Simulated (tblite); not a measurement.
C$_{5}$H$_{12}$OSi: saddle-point search

- system: C$_{5}$H$_{12}$OSi
- method: GFN2-xTB saddle search (eigenvector following) and harmonic vibrations, gas phase (tblite 0.8.0)

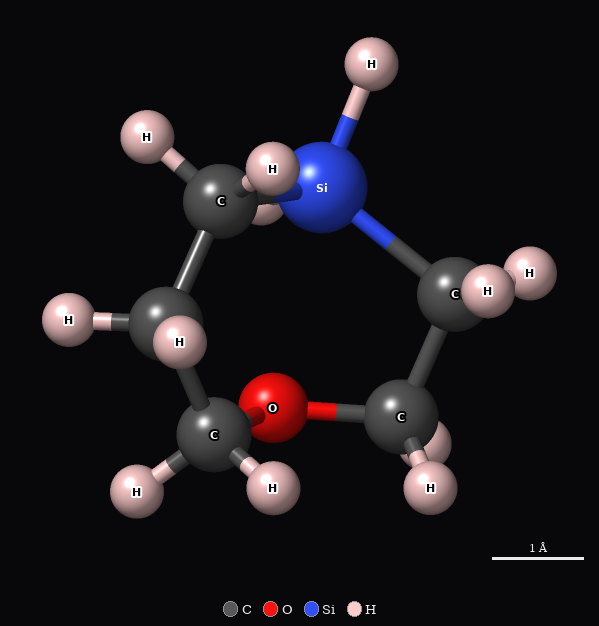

The structure as given in the input (ball-and-stick view, seen at a tilt). Bond lengths as drawn: C–C 1.52 to 1.55 Å, C–H 1.09 to 1.10 Å, C–O 1.41 to 1.42 Å, C–Si 1.91 Å and H–Si 1.46 to 1.48 Å.

**Input file**
```
{"job": {"xc": "GFN2-xTB", "basis": "xTB", "kind": "saddle"}, "charge": 0, "multiplicity": 1}
C     -1.814547     0.202473     0.157526
C     -1.175960    -1.095398    -0.394257
O      0.073399    -0.929194    -1.016950
C      1.218848    -1.353019    -0.291446
C      1.776148    -0.175315     0.491220
Si     0.902724     1.325246    -0.297349
C     -0.879002     1.398173     0.378180
H     -2.300264    -0.054836     1.101152
H     -2.602252     0.502307    -0.532827
H     -1.843985    -1.505823    -1.162471
H     -1.092354    -1.840823     0.404939
H      1.932406    -1.680356    -1.052694
H      0.970596    -2.214047     0.341104
H      1.531502    -0.252029     1.550114
H      2.858539    -0.126671     0.415502
H      1.560257     2.526467     0.259417
H      1.032155     1.393407    -1.749888
H     -1.347870     2.283488    -0.049664
H     -0.800341     1.595949     1.448392
```

The first line tells a small driver script what to run in tblite; the rest is the geometry in Å.

Run as:
```bash
OMP_NUM_THREADS=1 python <driver script> task.json out
```

**What the program printed**
```
step      E/eV     max force
  0    -615.02358   0.0633
  1    -615.01202   0.0838
  2    -615.00563   0.1702
  3    -615.00971   0.0402
  4    -615.00806   0.0487
  5    -615.00885   0.0576
  6    -615.01212   0.0197
  7    -615.01643   0.0422
  8    -615.02090   0.0467
  9    -615.02532   0.0514
 10    -615.02952   0.0547
 11    -615.03356   0.0287
 12    -615.03743   0.0750
 13    -615.03542   0.0121
 14    -615.03768   0.0250
 15    -615.03967   0.0262
 16    -615.04139   0.0148
 17    -615.04303   0.0418
 18    -615.04219   0.0067
 19    -615.04311   0.0140
 20    -615.04383   0.0152
 21    -615.04436   0.0081
 22    -615.04470   0.0237
 23    -615.04456   0.0030
lowest wavenumbers (cm-1): -166.9 55.5 169.8 210.7 308.3 388.6
```

**Trajectory as extended XYZ (Å, eV, eV/Å), 12 frames, from step=0 to step=23**
```
19
Properties=species:S:1:pos:R:3:forces:R:3 step=0 energy=-615.02358
C    -1.8145    0.2025    0.1575   -0.0100   0.0030   0.0010
C    -1.1760   -1.0954   -0.3943   -0.0060   0.0000   0.0030
O     0.0734   -0.9292   -1.0169   -0.0040  -0.0030   0.0080
C     1.2188   -1.3530   -0.2914    0.0070   0.0030  -0.0150
C     1.7761   -0.1753    0.4912    0.0000  -0.0010   0.0010
Si    0.9027    1.3252   -0.2973   -0.0010  -0.0010   0.0020
C    -0.8790    1.3982    0.3782   -0.0020   0.0020   0.0010
H    -2.3003   -0.0548    1.1012   -0.0530   0.0190  -0.0290
H    -2.6023    0.5023   -0.5328    0.0050   0.0210  -0.0520
H    -1.8440   -1.5058   -1.1625    0.0080  -0.0370   0.0320
H    -1.0924   -1.8408    0.4049    0.0190   0.0090   0.0350
H     1.9324   -1.6804   -1.0527   -0.0040   0.0140  -0.0130
H     0.9706   -2.2140    0.3411    0.0170  -0.0100  -0.0140
H     1.5315   -0.2520    1.5501    0.0040  -0.0100  -0.0050
H     2.8585   -0.1267    0.4155    0.0050   0.0010   0.0010
H     1.5603    2.5265    0.2594    0.0000   0.0000  -0.0020
H     1.0322    1.3934   -1.7499   -0.0040  -0.0070   0.0020
H    -1.3479    2.2835   -0.0497    0.0050   0.0140   0.0290
H    -0.8003    1.5959    1.4484    0.0140  -0.0150   0.0150
19
Properties=species:S:1:pos:R:3:forces:R:3 step=2 energy=-615.00563
C    -1.7982    0.1892    0.2217   -0.0740   0.0650   0.0320
C    -1.1724   -1.0908   -0.3951   -0.0240   0.0140   0.0190
O     0.0682   -0.9133   -1.0319    0.0000  -0.0020   0.0090
C     1.2232   -1.3472   -0.3285    0.0230  -0.0110   0.0030
C     1.7438   -0.2015    0.5243    0.0020  -0.0240   0.0090
Si    0.9179    1.3193   -0.2759   -0.0180   0.0080   0.0130
C    -0.8927    1.4313    0.3163   -0.0950   0.0580   0.0550
H    -2.1583   -0.0740    1.2237    0.0480   0.0570  -0.1530
H    -2.6824    0.4450   -0.3728    0.1400  -0.0260   0.0860
H    -1.8508   -1.4734   -1.1682    0.0020  -0.0070   0.0230
H    -1.0800   -1.8657    0.3759    0.0020   0.0210   0.0070
H     1.9470   -1.6006   -1.1094   -0.0250   0.0170   0.0260
H     1.0015   -2.2564    0.2469    0.0170   0.0320  -0.0320
H     1.4389   -0.3125    1.5656    0.0070  -0.0030  -0.0440
H     2.8301   -0.1573    0.5100   -0.0350  -0.0090   0.0020
H     1.5775    2.5103    0.2996    0.0020  -0.0030   0.0020
H     1.1041    1.3798   -1.7238   -0.0020   0.0000   0.0130
H    -1.3554    2.2532   -0.2387    0.0550  -0.1320   0.0850
H    -0.8620    1.7645    1.3603   -0.0240  -0.0540  -0.1560
19
Properties=species:S:1:pos:R:3:forces:R:3 step=4 energy=-615.00806
C    -1.7983    0.1907    0.2178   -0.0200   0.0200   0.0070
C    -1.1731   -1.0907   -0.3937   -0.0040   0.0030   0.0100
O     0.0676   -0.9140   -1.0307   -0.0020  -0.0010   0.0020
C     1.2225   -1.3476   -0.3270    0.0060  -0.0020  -0.0040
C     1.7466   -0.2012    0.5213   -0.0020  -0.0070   0.0010
Si    0.9169    1.3201   -0.2730   -0.0060   0.0030   0.0050
C    -0.8933    1.4290    0.3182   -0.0260   0.0210   0.0160
H    -2.1634   -0.0698    1.2145    0.0040   0.0190  -0.0430
H    -2.6748    0.4483   -0.3798    0.0390  -0.0050   0.0130
H    -1.8514   -1.4763   -1.1651   -0.0010  -0.0110   0.0160
H    -1.0807   -1.8622    0.3801    0.0080   0.0100   0.0130
H     1.9446   -1.6052   -1.1068   -0.0060   0.0100   0.0000
H     0.9999   -2.2533    0.2514    0.0090   0.0050  -0.0150
H     1.4490   -0.3117    1.5636   -0.0030  -0.0050  -0.0110
H     2.8320   -0.1565    0.5000   -0.0080  -0.0040   0.0030
H     1.5760    2.5104    0.3041    0.0010  -0.0020   0.0030
H     1.0999    1.3835   -1.7209    0.0000   0.0000   0.0040
H    -1.3544    2.2490   -0.2338    0.0180  -0.0370   0.0260
H    -0.8657    1.7576    1.3598   -0.0070  -0.0160  -0.0450
19
Properties=species:S:1:pos:R:3:forces:R:3 step=6 energy=-615.01212
C    -1.7874    0.1898    0.2415   -0.0010   0.0040   0.0030
C    -1.1696   -1.0899   -0.3805    0.0020  -0.0030   0.0020
O     0.0591   -0.9109   -1.0409   -0.0030  -0.0020   0.0020
C     1.2237   -1.3441   -0.3545    0.0040  -0.0030  -0.0040
C     1.7269   -0.2181    0.5322   -0.0030  -0.0060   0.0020
Si    0.9243    1.3212   -0.2543   -0.0020   0.0010   0.0040
C    -0.9005    1.4434    0.2863   -0.0050   0.0110   0.0010
H    -2.1028   -0.0614    1.2559    0.0040   0.0050  -0.0010
H    -2.6931    0.4257   -0.3187    0.0020  -0.0010   0.0040
H    -1.8607   -1.4816   -1.1373    0.0030  -0.0030   0.0110
H    -1.0595   -1.8580    0.3947    0.0050   0.0060   0.0020
H     1.9488   -1.5572   -1.1446   -0.0060   0.0090   0.0010
H     1.0221   -2.2750    0.1913    0.0060   0.0050  -0.0140
H     1.3987   -0.3505    1.5627   -0.0040  -0.0050  -0.0070
H     2.8126   -0.1777    0.5425   -0.0060  -0.0040   0.0050
H     1.5854    2.5000    0.3425    0.0010  -0.0020   0.0050
H     1.1342    1.3890   -1.6987    0.0040   0.0010   0.0040
H    -1.3550    2.2220   -0.3259    0.0060  -0.0140   0.0000
H    -0.9070    1.8331    1.3057   -0.0050   0.0020  -0.0190
19
Properties=species:S:1:pos:R:3:forces:R:3 step=8 energy=-615.02090
C    -1.7856    0.1991    0.2496   -0.0010   0.0020   0.0020
C    -1.1586   -1.0927   -0.3356    0.0000  -0.0200  -0.0030
O     0.0396   -0.9093   -1.0524   -0.0150  -0.0140   0.0170
C     1.2272   -1.3384   -0.4052    0.0080  -0.0110  -0.0030
C     1.7023   -0.2460    0.5375   -0.0050  -0.0150   0.0010
Si    0.9320    1.3216   -0.2248   -0.0070   0.0030   0.0080
C    -0.9091    1.4610    0.2541   -0.0090   0.0290   0.0060
H    -2.0938   -0.0264    1.2724    0.0020   0.0050  -0.0060
H    -2.6959    0.4120   -0.3127    0.0040  -0.0020   0.0040
H    -1.8706   -1.5400   -1.0427    0.0280   0.0100   0.0360
H    -0.9950   -1.8186    0.4712    0.0030   0.0300  -0.0260
H     1.9488   -1.4799   -1.2148   -0.0220   0.0130   0.0210
H     1.0659   -2.3062    0.0900    0.0080   0.0260  -0.0250
H     1.3355   -0.4146    1.5501    0.0010  -0.0030  -0.0200
H     2.7872   -0.2119    0.5885   -0.0110  -0.0060   0.0020
H     1.5967    2.4804    0.4054   -0.0020  -0.0070   0.0030
H     1.1758    1.4025   -1.6640    0.0030   0.0010   0.0080
H    -1.3477    2.2009   -0.4166    0.0180  -0.0330   0.0180
H    -0.9546    1.9065    1.2501   -0.0040  -0.0090  -0.0450
19
Properties=species:S:1:pos:R:3:forces:R:3 step=10 energy=-615.02952
C    -1.7840    0.2072    0.2588   -0.0010   0.0010   0.0030
C    -1.1468   -1.0933   -0.2919   -0.0020  -0.0220  -0.0030
O     0.0190   -0.9068   -1.0622   -0.0180  -0.0150   0.0180
C     1.2268   -1.3318   -0.4528    0.0010  -0.0060  -0.0020
C     1.6808   -0.2747    0.5386   -0.0070  -0.0070  -0.0040
Si    0.9388    1.3219   -0.1902   -0.0080   0.0060   0.0080
C    -0.9187    1.4759    0.2175   -0.0100   0.0370   0.0090
H    -2.0798    0.0084    1.2907    0.0020   0.0040  -0.0060
H    -2.7014    0.3957   -0.3007    0.0030  -0.0010   0.0040
H    -1.8745   -1.5928   -0.9466    0.0320   0.0150   0.0350
H    -0.9301   -1.7750    0.5403   -0.0010   0.0310  -0.0320
H     1.9411   -1.4091   -1.2765   -0.0140   0.0090   0.0120
H     1.1015   -2.3280   -0.0059    0.0040   0.0160  -0.0170
H     1.2857   -0.4780    1.5337    0.0000  -0.0030  -0.0100
H     2.7639   -0.2491    0.6202    0.0000  -0.0040   0.0010
H     1.6021    2.4571    0.4820   -0.0040  -0.0100   0.0020
H     1.2207    1.4230   -1.6221    0.0020   0.0020   0.0110
H    -1.3374    2.1683   -0.5146    0.0220  -0.0400   0.0260
H    -1.0074    1.9809    1.1817   -0.0030  -0.0130  -0.0530
19
Properties=species:S:1:pos:R:3:forces:R:3 step=12 energy=-615.03743
C    -1.7888    0.2177    0.2626   -0.0020  -0.0030   0.0020
C    -1.1339   -1.0920   -0.2383   -0.0020  -0.0310   0.0000
O    -0.0075   -0.9034   -1.0677   -0.0180  -0.0230   0.0300
C     1.2224   -1.3258   -0.5038    0.0020  -0.0070  -0.0060
C     1.6675   -0.3074    0.5319   -0.0070  -0.0070  -0.0070
Si    0.9439    1.3211   -0.1431   -0.0100   0.0110   0.0070
C    -0.9306    1.4886    0.1776   -0.0150   0.0540   0.0000
H    -2.0861    0.0515    1.3000    0.0010   0.0040  -0.0090
H    -2.7053    0.3802   -0.3069    0.0050  -0.0030   0.0050
H    -1.8724   -1.6559   -0.8268    0.0470   0.0290   0.0410
H    -0.8548   -1.7130    0.6224   -0.0110   0.0380  -0.0500
H     1.9223   -1.3416   -1.3432   -0.0210   0.0040   0.0230
H     1.1326   -2.3469   -0.1052    0.0010   0.0280  -0.0170
H     1.2617   -0.5485    1.5144    0.0040   0.0000  -0.0140
H     2.7499   -0.2891    0.6261   -0.0010  -0.0030  -0.0010
H     1.5986    2.4246    0.5874   -0.0080  -0.0150  -0.0010
H     1.2703    1.4582   -1.5638    0.0010   0.0020   0.0170
H    -1.3176    2.1233   -0.6224    0.0270  -0.0460   0.0490
H    -1.0723    2.0585    1.0987    0.0060  -0.0310  -0.0680
19
Properties=species:S:1:pos:R:3:forces:R:3 step=14 energy=-615.03768
C    -1.7892    0.2174    0.2617   -0.0010  -0.0010   0.0010
C    -1.1341   -1.0916   -0.2392    0.0000  -0.0090   0.0020
O    -0.0074   -0.9039   -1.0671   -0.0060  -0.0070   0.0090
C     1.2218   -1.3259   -0.5022    0.0000  -0.0020  -0.0040
C     1.6685   -0.3065    0.5312   -0.0020  -0.0030  -0.0030
Si    0.9434    1.3210   -0.1437   -0.0030   0.0040   0.0040
C    -0.9300    1.4876    0.1789   -0.0050   0.0170  -0.0020
H    -2.0883    0.0506    1.2983    0.0000   0.0030  -0.0020
H    -2.7046    0.3808   -0.3090    0.0010  -0.0020   0.0010
H    -1.8712   -1.6544   -0.8277    0.0140   0.0070   0.0170
H    -0.8562   -1.7124    0.6203   -0.0010   0.0140  -0.0120
H     1.9215   -1.3441   -1.3409   -0.0070   0.0030   0.0040
H     1.1309   -2.3455   -0.1020    0.0010   0.0070  -0.0080
H     1.2646   -0.5463    1.5145    0.0010  -0.0030  -0.0050
H     2.7510   -0.2880    0.6235    0.0000  -0.0020  -0.0010
H     1.5975    2.4245    0.5861   -0.0030  -0.0060   0.0040
H     1.2688    1.4584   -1.5642    0.0020   0.0020   0.0080
H    -1.3168    2.1232   -0.6183    0.0090  -0.0160   0.0110
H    -1.0701    2.0550    1.0999   -0.0010  -0.0070  -0.0240
19
Properties=species:S:1:pos:R:3:forces:R:3 step=16 energy=-615.04139
C    -1.7948    0.2239    0.2613   -0.0010  -0.0010   0.0000
C    -1.1271   -1.0897   -0.2053   -0.0010  -0.0050   0.0020
O    -0.0253   -0.9033   -1.0674   -0.0040  -0.0040   0.0050
C     1.2164   -1.3236   -0.5310   -0.0010   0.0000  -0.0020
C     1.6662   -0.3254    0.5221   -0.0010  -0.0010  -0.0010
Si    0.9451    1.3205   -0.1115   -0.0010   0.0030   0.0020
C    -0.9376    1.4929    0.1528   -0.0020   0.0090  -0.0020
H    -2.0991    0.0787    1.2997    0.0000   0.0020  -0.0020
H    -2.7070    0.3709   -0.3189    0.0010  -0.0010   0.0010
H    -1.8667   -1.6911   -0.7509    0.0090   0.0040   0.0110
H    -0.8129   -1.6692    0.6696   -0.0010   0.0090  -0.0070
H     1.9040   -1.3121   -1.3794   -0.0030   0.0020   0.0010
H     1.1438   -2.3539   -0.1549    0.0000   0.0030  -0.0040
H     1.2677   -0.5869    1.5020    0.0010  -0.0020  -0.0030
H     2.7492   -0.3093    0.6101    0.0000  -0.0010  -0.0010
H     1.5872    2.3995    0.6633   -0.0030  -0.0050   0.0030
H     1.3017    1.4893   -1.5217    0.0010   0.0020   0.0060
H    -1.3015    2.0910   -0.6830    0.0050  -0.0090   0.0050
H    -1.1095    2.0980    1.0434    0.0000  -0.0030  -0.0140
19
Properties=species:S:1:pos:R:3:forces:R:3 step=18 energy=-615.04219
C    -1.7968    0.2256    0.2605   -0.0010   0.0000   0.0000
C    -1.1254   -1.0890   -0.1957    0.0000  -0.0020   0.0020
O    -0.0306   -0.9036   -1.0671   -0.0020  -0.0010   0.0020
C     1.2146   -1.3233   -0.5385   -0.0010   0.0000  -0.0020
C     1.6664   -0.3304    0.5188    0.0000  -0.0010  -0.0010
Si    0.9454    1.3203   -0.1023    0.0000   0.0010   0.0020
C    -0.9395    1.4940    0.1457   -0.0010   0.0030  -0.0010
H    -2.1038    0.0866    1.2989   -0.0010   0.0020  -0.0010
H    -2.7074    0.3682   -0.3234    0.0000  -0.0010   0.0000
H    -1.8650   -1.7010   -0.7288    0.0030   0.0000   0.0060
H    -0.8013   -1.6562    0.6832    0.0010   0.0040  -0.0010
H     1.8983   -1.3047   -1.3898   -0.0020   0.0010  -0.0010
H     1.1466   -2.3559   -0.1682    0.0000   0.0000  -0.0030
H     1.2712   -0.5976    1.4984    0.0010  -0.0020  -0.0010
H     2.7497   -0.3145    0.6039    0.0000  -0.0010  -0.0010
H     1.5832    2.3918    0.6859   -0.0010  -0.0030   0.0040
H     1.3108    1.4991   -1.5090    0.0020   0.0020   0.0040
H    -1.2966    2.0819   -0.6999    0.0020  -0.0040  -0.0010
H    -1.1199    2.1088    1.0276   -0.0010   0.0000  -0.0060
19
Properties=species:S:1:pos:R:3:forces:R:3 step=20 energy=-615.04383
C    -1.8025    0.2305    0.2584   -0.0010  -0.0020   0.0000
C    -1.1211   -1.0870   -0.1694   -0.0010  -0.0060   0.0020
O    -0.0451   -0.9045   -1.0656   -0.0030  -0.0050   0.0060
C     1.2091   -1.3228   -0.5589   -0.0010   0.0000  -0.0010
C     1.6682   -0.3438    0.5090   -0.0010   0.0010  -0.0010
Si    0.9460    1.3199   -0.0760    0.0000   0.0040   0.0010
C    -0.9452    1.4968    0.1253   -0.0020   0.0100  -0.0010
H    -2.1162    0.1087    1.2971    0.0000   0.0010  -0.0030
H    -2.7090    0.3605   -0.3349    0.0020  -0.0010   0.0010
H    -1.8606   -1.7276   -0.6690    0.0100   0.0070   0.0090
H    -0.7708   -1.6210    0.7202   -0.0030   0.0080  -0.0100
H     1.8819   -1.2863   -1.4183   -0.0030   0.0010   0.0020
H     1.1534   -2.3615   -0.2033    0.0000   0.0020  -0.0020
H     1.2843   -0.6269    1.4888    0.0020   0.0000  -0.0030
H     2.7524   -0.3279    0.5837   -0.0010   0.0000  -0.0010
H     1.5706    2.3697    0.7513   -0.0040  -0.0060  -0.0010
H     1.3369    1.5285   -1.4726    0.0000   0.0010   0.0070
H    -1.2831    2.0554   -0.7481    0.0050  -0.0080   0.0090
H    -1.1493    2.1392    0.9823    0.0020  -0.0060  -0.0130
19
Properties=species:S:1:pos:R:3:forces:R:3 step=23 energy=-615.04456
C    -1.8077    0.2342    0.2551    0.0000   0.0000   0.0000
C    -1.1181   -1.0852   -0.1488    0.0000  -0.0010   0.0010
O    -0.0569   -0.9071   -1.0636   -0.0010  -0.0010   0.0010
C     1.2041   -1.3232   -0.5735    0.0000   0.0000   0.0000
C     1.6710   -0.3532    0.4996    0.0000   0.0000   0.0000
Si    0.9460    1.3196   -0.0556    0.0000   0.0010   0.0000
C    -0.9490    1.4981    0.1103    0.0000   0.0010  -0.0010
H    -2.1301    0.1257    1.2924    0.0000   0.0000  -0.0010
H    -2.7088    0.3546   -0.3484    0.0000   0.0000   0.0000
H    -1.8562   -1.7473   -0.6208    0.0020   0.0010   0.0020
H    -0.7483   -1.5913    0.7486    0.0000   0.0020  -0.0010
H     1.8675   -1.2755   -1.4394   -0.0010   0.0000   0.0000
H     1.1573   -2.3654   -0.2268    0.0000   0.0000  -0.0010
H     1.2994   -0.6475    1.4807    0.0010   0.0000  -0.0010
H     2.7560   -0.3362    0.5628    0.0000   0.0000  -0.0010
H     1.5583    2.3504    0.8035   -0.0010  -0.0010   0.0010
H     1.3565    1.5545   -1.4425    0.0000   0.0010   0.0020
H    -1.2714    2.0354   -0.7817    0.0010  -0.0010   0.0010
H    -1.1696    2.1593    0.9482    0.0000   0.0000  -0.0020
```

**Summary**

```json
{"quantity": "outcome", "value": "converged"}
{"quantity": "total energy", "value": "−615.0446 eV"}
{"quantity": "point group", "value": "C1"}
{"quantity": "hardware", "value": "1 CPU thread, shared host"}
{"quantity": "wall time", "value": "8.6 s"}
{"quantity": "peak memory", "value": "0.2 GiB"}
```

Hardware: one thread of Arm Neoverse V1. The machine was shared with other jobs.
